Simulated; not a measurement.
# Formation energy of B_As in BAs

B on an As site (B_As) in BAs (F4̄3m), in a supercell of 54 atoms. The total energies were computed with PBEsol, at geometries from r²SCAN. Zero on the horizontal axis is the valence edge.

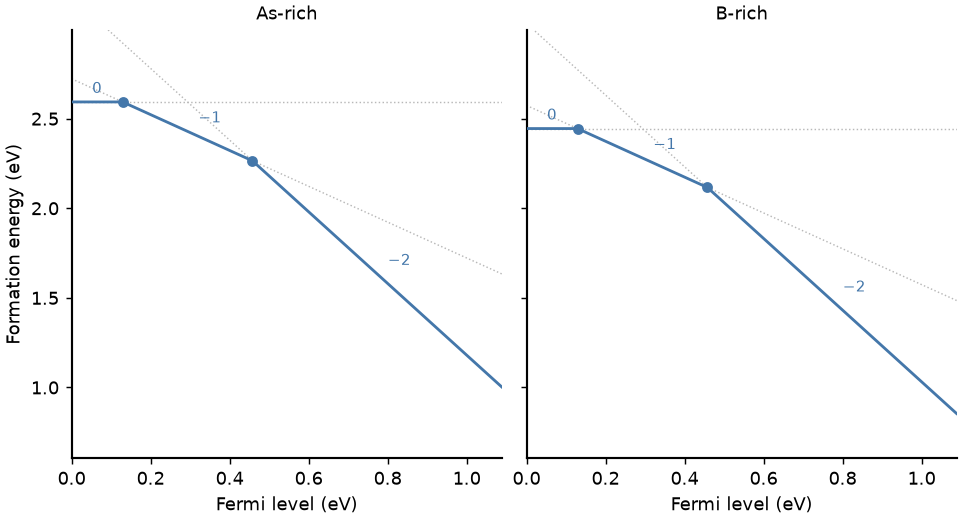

As the Fermi level rises through the gap, the lowest state goes 0 → −1 → −2. The transition levels are ε(0/−1) = 0.13 eV and ε(−1/−2) = 0.46 eV, counted from the valence edge. ε(0/−1) lies so close to a band edge that a cell of 54 atoms can't tell it from a shallow level. Going from As-rich to B-rich conditions lowers all formation energies by 0.15 eV and leaves the transition levels where they are. Dotted lines continue the other charge states. Compounds other than the host aren't considered in these limits. Charge states from +2 to −2 were run. In charge states +2 and +1 carriers would sit in a band of the host, so they are left out. The corrections for finite cell size reach 1.39 eV. PBEsol gives a gap of 1.09 eV, probably less than the measured one, and it can misplace deep levels by several tenths of an eV.

Wall times in the study that this comes from, which may hold more runs than are used here, all on 4 threads of Arm Neoverse V2, shared host:

| run | level | formula | atoms | charge | k-mesh | cutoff | wall time |
| --- | --- | --- | --- | --- | --- | --- | --- |
| SCF | PBEsol | B14As13 | 54 | -2 | 2×2×2 | 420 eV | 72 s |
| SCF and fields at the nuclei | PBEsol, spin-polarised | B14As13 | 54 | -1 | 2×2×2 | 420 eV | 2.2 min |
| SCF | PBEsol | B14As13 | 54 | 0 | 2×2×2 | 420 eV | 63 s |
| SCF and fields at the nuclei | PBEsol, spin-polarised | B14As13 | 54 | +1 | 2×2×2 | 420 eV | 2.1 min |
| SCF | PBEsol | B14As13 | 54 | +2 | 2×2×2 | 420 eV | 55 s |
| SCF and fields at the nuclei | PBEsol, spin-polarised | B14As13 | 54 | 0 | 2×2×2 | 420 eV | 2.3 min |
| SCF and fields at the nuclei | PBEsol, spin-polarised | B14As13 | 54 | +2 | 2×2×2 | 420 eV | 2.1 min |
| SCF and bands | PBEsol | BAs | 2 | 0 | 6×6×6 | 420 eV | 1.7 s |
| place-levels (post-processing) | PBEsol | B14As13 | 54 | 0 | – | – | 0.33 s |

Each time is that of one step. Some steps read the files of earlier runs, which need not all be listed here.
